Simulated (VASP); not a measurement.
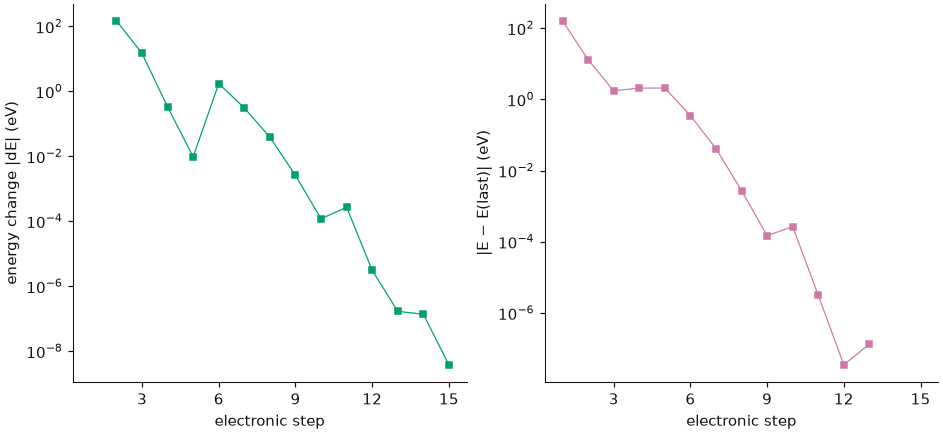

The plot shows the electronic steps of a calculation: energy change |dE|, distance of the free energy from its last value. Energy differences below 3 × 10⁻⁸ eV aren't drawn.

SnO (2 atoms in the cell), run with VASP.

INCAR
```
ENCUT = 520.000000
EDIFF = 1.00e-07
GGA = CA
PREC = Accurate
IBRION = -1
ISIF = 2
NBANDS = 17
NSW = 0
LASPH = .TRUE.
LCHARG = .FALSE.
LWAVE = .FALSE.
LREAL = .FALSE.
ISMEAR = -1
SIGMA = 0.05
NELM = 58
```

KPOINTS
```
KPOINTS created by Atomic Simulation Environment
0
Gamma
8 8 8
0 0 0
```

POSCAR
```
Sn O
 1.0000000000000000
     0.0000000000000000    2.7082147232636280    2.7082147232636280
     2.7082147232636280   -0.0000000000000000    2.7082147232636280
     2.7082147232636280    2.7082147232636280   -0.0000000000000000
 Sn  O
   1   1
Cartesian
 -0.0000000000000000 -0.0000000000000000 -0.0000000000000000
  1.3541073616318140  1.3541073616318140  1.3541073616318140
```

### How did this run end?

Converged, in 15 steps. The energy change falls unevenly and jumps up by a factor of two or more twice on the way down, most sharply at step 6 (by a factor of about 200). The jump at step 6 comes where the charge density, held fixed for the first 5 steps, starts to be updated.

Cost: the VASP run behind this (2 atoms in its input) took 7.7 s of wall time on one MPI rank of Intel Xeon 6975P-C. The command was `mpirun -np 1 vasp_std`. The host was shared with other jobs.
